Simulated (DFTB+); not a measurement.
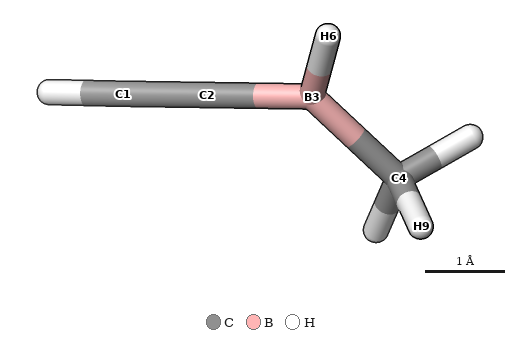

**Figure 1.** The structure as given in the input (stick view, seen at a tilt; atoms are numbered from 1 in the order of the input). Bond lengths as drawn: B–C 1.50 to 1.57 Å, B–H 1.17 Å, C–C 1.21 Å and C–H 1.05 to 1.09 Å.

C3H5B: single-point calculation

- system: C3H5B, SMILES C#CBC
- method: GFN2-xTB, R-SCC, dispersion built in, COSMO solvent acetone (DFTB+ 25.1)

The geometry comes from this level: GFN2-xTB.

Input (dftb_in.hsd)
```
Geometry = {
  TypeNames = {
    "C" "B" "H"
  }
  TypesAndCoordinates [Angstrom] = {
    1 0.220250 1.509660 -1.845990
    1 0.365390 0.891450 -0.820430
    2 0.543750 0.107600 0.449410
    1 -0.488300 -1.008290 0.856780
    3 0.101910 2.053000 -2.739150
    3 1.464670 0.339850 1.138700
    3 0.019010 -1.964700 0.983790
    3 -1.300430 -1.150940 0.148550
    3 -0.926250 -0.777630 1.828350
  }
}
Hamiltonian = xTB {
  Method = "GFN2-xTB"
  Solvation = Cosmo {
    Solvent = fromName {
      "acetone"
    }
    RadiiScaling = {
      C = 1.1
      B = 1.1
      H = 1.1
    }
    AngularGrid = 26
    FreeEnergyShift [kcal/mol] = 0.0
    Solver = DomainDecomposition {
      MaxMoment = 10
      Accuracy = 1e-08
    }
  }
}
Options = {
  WriteResultsTag = Yes
}
InputVersion = 25.1
```

Machine: 1 thread of Intel Xeon @ 2.50GHz (Skylake/Cascade Lake), 32 GiB of memory available, shared host.

Launch command:
```bash
dftb+ > run.log
```

Output
```
|  DFTB+ development version (commit: a23bfb2)

Reading input file 'dftb_in.hsd'
Parser version: 14

--------------------------------------------------------------------------------

Processed input in HSD format written to 'dftb_pin.hsd'

Starting initialization...
--------------------------------------------------------------------------------
OpenMP threads:              1
Chosen random seed:          1039967839
Current stacksize:           unlimited
Mode:                        Static calculation
Self consistent charges:     Yes
SCC-tolerance:                 0.100000E-04
Max. scc iterations:                    100
Shell resolved Hubbard:      Yes
Spin polarisation:           No
Nr. of up electrons:            10.000000
Nr. of down electrons:          10.000000
Periodic boundaries:         No
Electronic solver:           Relatively robust
Mixer:                       Broyden mixer
Mixing parameter:                  0.200000
Nr. of chrg. vec. in memory:            100
Max. SCC-cycles:                        100
tblite library version:      0.3.0
-> parametrization:          GFN2-xTB
-> repulsion:                Yes
-> dispersion:               Yes
-> halogen bonding:          No
-> electrostatics:           Yes
   -> isotropic:             Yes
   -> anisotropic:           Yes
   -> third-order:           Yes
Electronic temperature:              0.950045E-03 H      0.258520E-01 eV
Initial charges:             Set automatically (system chrg:   0.000E+00)
Included shells:             C:  s, p
                             B:  s, p
                             H:  s
Solvation:                   conductor like screening model
Dielectric constant:           2.070000E+01
Free energy shift:             0.000000E+00 H      0.000000E+00 eV
Grid points:                   2.340000E+02 total            26 per atom
Solver:                      domain decomposition
SASA model:                  No
Solvated fields rescaled:    Yes
Extra options:
                             Mulliken analysis

--------------------------------------------------------------------------------

***  Geometry step: 0

 iSCC Total electronic   Diff electronic      SCC error
    1   -0.10293126E+02    0.00000000E+00    0.13191690E+01
    2   -0.10338192E+02   -0.10293126E+02    0.98098135E+00
    3   -0.10312894E+02   -0.45066075E-01    0.47168978E+00
    4   -0.10335184E+02    0.25297819E-01    0.12428864E+00
    5   -0.10338580E+02   -0.22289559E-01    0.56627222E-01
    6   -0.10338329E+02   -0.33965685E-02    0.47086871E-01
    7   -0.10338872E+02    0.25112881E-03    0.51294887E-02
    8   -0.10339019E+02   -0.54302877E-03    0.73823631E-02
    9   -0.10339008E+02   -0.14681497E-03    0.44378659E-02
   10   -0.10338996E+02    0.11092910E-04    0.29133244E-03
   11   -0.10338991E+02    0.12229391E-04    0.93807948E-03
   12   -0.10338997E+02    0.45103626E-05    0.44513596E-03
   13   -0.10338995E+02   -0.59688299E-05    0.13316862E-03
   14   -0.10338995E+02    0.22315338E-05    0.83271003E-05

Total Energy:                      -10.1177689669 H         -275.3185 eV
Extrapolated to 0K:                -10.1177689669 H         -275.3185 eV
Total Mermin free energy:          -10.1177689669 H         -275.3185 eV
Force related energy:              -10.1177689669 H         -275.3185 eV

Cavity information written to dftbp.cosmo

--------------------------------------------------------------------------------
--------------------------------------------------------------------------------
SCC                                    +       0.20 ( 98.1%)       0.22 ( 98.2%)
--------------------------------------------------------------------------------
Missing                                +       0.00 (  1.9%)       0.00 (  1.8%)
Total                                  =       0.21 (100.0%)       0.22 (100.0%)
--------------------------------------------------------------------------------
```

File band.out
```
 KPT            1  SPIN            1  KWEIGHT    1.0000000000000000
     1    -16.4263  2.00000
     2    -15.5202  2.00000
     3    -14.3608  2.00000
     4    -13.2672  2.00000
     5    -12.7503  2.00000
     6    -12.5095  2.00000
     7    -11.8527  2.00000
     8    -11.5308  2.00000
     9    -11.4906  2.00000
    10    -10.8438  2.00000
    11     -7.1646  0.00000
    12     -4.2934  0.00000
    13     -2.7774  0.00000
    14      2.9717  0.00000
    15      5.0764  0.00000
    16      5.8297  0.00000
    17      6.1375  0.00000
    18      7.8327  0.00000
    19     10.8265  0.00000
    20     11.9484  0.00000
    21     37.2983  0.00000
```

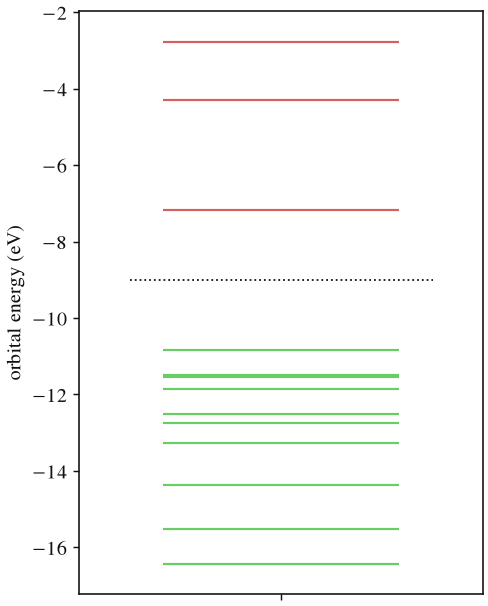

**Figure 2.** Orbital energies near the frontier; the dotted line parts filled from empty levels, and levels within 0.02 eV of each other stand side by side. Highest filled −10.84 eV, lowest empty −7.16 eV, 3.68 eV apart.

Key numbers

| quantity | value |
| --- | --- |
| outcome | converged |
| Mermin free energy | −10.117769 hartree |
| solvation energy | −0.000971 hartree |
| basis functions | 21 |
| HOMO | −10.84 eV |
| LUMO | −7.16 eV |
| dipole moment | 0.75 D |
| peak memory | 0.073 GiB |

Notes

Settings noted for this run: angular_grid. These settings are looser than, or depart from, a standard set-up, so the numbers are not reference values for this system.

The DFTB+ run behind this (9 atoms in its input) took 0.28 s of wall time on one thread of Intel Xeon Platinum 8259CL (Skylake/Cascade Lake). The machine was shared, so the time is rough.
